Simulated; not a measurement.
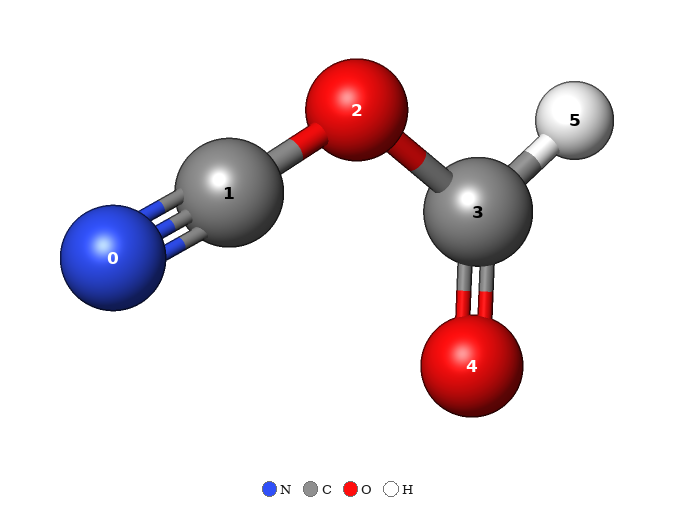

The picture shows the input geometry. Atoms are numbered from 0, in the order of the input.

The calculation was set up as follows.

```yaml
crystal:
  periodic: [false, false, false]
  atoms:
    - {symbol: N, position_ang: [1.545559, -1.763287, 0.432201]}
    - {symbol: C, position_ang: [0.730781, -0.958539, 0.543472]}
    - {symbol: O, position_ang: [-0.194466, -0.071267, 0.743921]}
    - {symbol: C, position_ang: [-0.574173, 0.713953, -0.348374]}
    - {symbol: O, position_ang: [-0.111840, 0.620671, -1.424874]}
    - {symbol: H, position_ang: [-1.353762, 1.394469, 0.007454]}
basis:
  gaussian: {orbitals: def2-SVP}
hamiltonian: {xc: {name: revPBE}}
md: {timestep: 2 fs, n_steps: 50, ensemble: nvt_langevin, temperature: 500, initial_velocities: maxwell_boltzmann, friction: 0.01, seed: 697}
```

It was started with:

```sh
dft run in.yaml --threads 2 --pin off --events-out ev --progress --plain --max-ram 4352MiB
```

Output (its end):

```
mean field -7664.68132551 eV, -281.6718434049 hartree, gradient 8.4e-6 eV, S^2 0.000000; 1 other end points of the search recorded, 0 dependent functions left out
the calculation of the forces begins
reference -7664.68135264 eV, -281.6718444021 hartree; 18, 18 occupied and 57, 57 virtual orbitals, 832 factors
md step    50: t =   100.00 fs  T =   493.9 K  F+E_penalty+E_count = -7664.68132551 eV  E_kin = 0.383035 eV  (28 SCF iters)
Total energy: -7664.68135264 eV, -281.6718444021 hartree
Atom 0 at     1.662410    -1.651021     0.652734 Å, force     1.337087    -1.157318     0.157293 eV/Å
Atom 1 at     0.644369    -1.106314     0.508215 Å, force    -2.374996     2.621065    -0.647355 eV/Å
Atom 2 at    -0.416341    -0.283470     0.490813 Å, force     0.336132    -1.390713     0.132982 eV/Å
Atom 3 at    -1.195706     0.188091    -0.652597 Å, force     2.190343     0.601829    -0.977412 eV/Å
Atom 4 at    -0.727264     0.346291    -1.764822 Å, force    -1.422261    -0.607500     1.999405 eV/Å
Atom 5 at    -2.129957     0.519278    -0.127704 Å, force    -0.066305    -0.067362    -0.664914 eV/Å
Dipole moment:    -0.753510     0.318813     0.058250 e Å
```

The run converged.

Timing: the run behind this (6 atoms in its input) took 42 s of wall time on 2 threads of Arm Neoverse V1. The host was shared, and the program was a development build.
